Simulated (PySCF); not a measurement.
# UPBE0/STO-6G run of GeH3 (SMILES [GeH3])

What is the vertical doublet–quartet gap of GeH3 at UPBE0/STO-6G? Input form: a Python script.

The results are computed with PySCF 2.14.0.

12 further runs of the same task are left out: 2 that didn't finish, 10 set aside as unsound or not needed.

## 1. Starting point

The species is GeH3 (4 atoms), meant as a doublet with charge 0. As SMILES, `[GeH3]`. Geometry: relaxed at PBE0-D4/def2-TZVP.

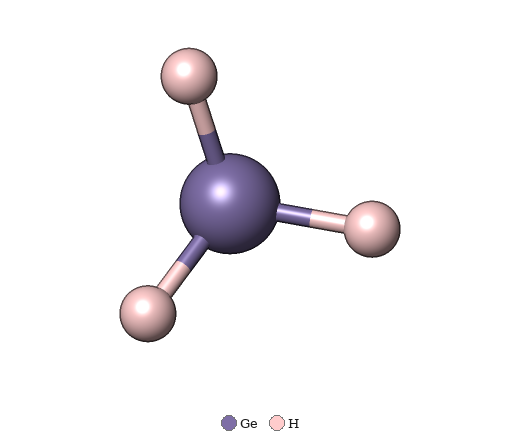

The structure, seen from a chosen angle (germanium purple, hydrogen pink).

## 2. A single-point energy at UPBE0/STO-6G

input.py reads:

```python
from pyscf import gto, dft

mol = gto.Mole()
mol.atom = '''
Ge     0.214600    -0.125900    -0.249400
H      1.055000     0.109600     1.018300
H     -0.882800    -1.175900    -0.000100
H     -0.386800     1.192200    -0.768800
'''
mol.verbose = 3
mol.charge = 0
mol.max_memory = 1860
mol.spin = 1
mol.basis = 'sto-6g'
mol.build()

mf = dft.UKS(mol, xc='pbe0')
mf.conv_tol = 1e-10
mf.grids.level = 5
mf.kernel()
if not mf.converged:
    mf = mf.newton().run(mf.mo_coeff, mf.mo_occ)

e_final = mf.e_tot
print(f'total energy: {e_final:.8f} hartree')
```

Run with:

```sh
$ OMP_NUM_THREADS=1 python input.py
```

Log:

```text
converged SCF energy = -2067.14152734537  <S^2> = 0.75144924  2S+1 = 2.0014487
total energy: -2067.14152735 hartree
```

Run time: 3.6 s. Hardware: 1 thread of Arm Neoverse V2, shared host; peak memory 0.2 GiB.

## 3. The quartet at the same level

run.py reads:

```python
from pyscf import gto, dft

system = gto.Mole()
system.atom = '''
Ge     0.405535    -0.237917    -0.471298
H      1.993661     0.207114     1.924308
H     -1.668250    -2.222129    -0.000189
H     -0.730946     2.252931    -1.452821
'''
system.spin = 3
system.unit = 'bohr'
system.verbose = 3
system.basis = 'sto-6g'
system.max_memory = 1860
system.build()

mf = dft.UKS(system)
mf.xc = 'pbe0'
mf.grids.level = 5
mf.conv_tol = 1e-10
mf.kernel()
if not mf.converged:
    mf = mf.newton().run(mf.mo_coeff, mf.mo_occ)

e_final = mf.e_tot
print('Final energy', e_final)
```

Run with:

```sh
$ OMP_NUM_THREADS=1 python run.py
```

Log:

```text
WARN: HOMO -0.000509955801985582 >= LUMO -0.55518271169487

WARN: HOMO 0.190773089738287 >= LUMO -0.012282323930186

WARN: HOMO 0.173911092703988 >= LUMO -0.165342300503681

WARN: HOMO 0.176460745373884 >= LUMO -0.142354278088659

WARN: HOMO 0.167396794289189 >= LUMO -0.143883281621702

WARN: HOMO 0.165868211977587 >= LUMO -0.140018096695541

WARN: HOMO 0.164594929528007 >= LUMO -0.13388816096712

WARN: HOMO 0.164067580485691 >= LUMO -0.122260430948994

WARN: HOMO 0.164740161861566 >= LUMO -0.121058449200173

WARN: HOMO 0.164537058202927 >= LUMO -0.120133944940851

WARN: HOMO 0.165319395999106 >= LUMO -0.121687946716544

WARN: HOMO 0.165095501094532 >= LUMO -0.120745850564768

WARN: HOMO 0.165128003846732 >= LUMO -0.121028907989901

WARN: HOMO 0.16510881473386 >= LUMO -0.121018559137124

WARN: HOMO 0.16511026344241 >= LUMO -0.121024744510584

WARN: HOMO 0.165109304069417 >= LUMO -0.121030536209461

WARN: HOMO 0.165108720003831 >= LUMO -0.121031394182103

WARN: HOMO 0.165108359193309 >= LUMO -0.12103184917145

WARN: HOMO 0.165108628279412 >= LUMO -0.121031130016601

WARN: HOMO 0.165108726556986 >= LUMO -0.121031054724216

converged SCF energy = -2066.7302886941  <S^2> = 3.7513522  2S+1 = 4.000676
Final energy -2066.7302886941034
```

Run time: 5.4 s. Hardware: 1 thread of Arm Neoverse V2, shared host; peak memory 0.21 GiB.

## 4. Outcome

At UPBE0/STO-6G:

| quantity | value |
| --- | --- |
| doublet: total energy | -2067.14153 Eh |
| doublet: dipole moment | 0.18 D |
| doublet: HOMO energy (highest over α and β) | -3.84 eV |
| doublet: LUMO energy (lowest over α and β) | 0.58 eV |
| doublet: ⟨S²⟩ | 0.751 |
| quartet: total energy | -2066.73029 Eh |
| quartet: dipole moment | 1.17 D |
| quartet: ⟨S²⟩ | 3.751 |
| vertical energy of the quartet above the doublet | 11.190 eV |

At this shape the quartet lies 11.19 eV (258 kcal/mol) above the doublet. In a minimal basis such a difference can be off by several eV, whatever the method.
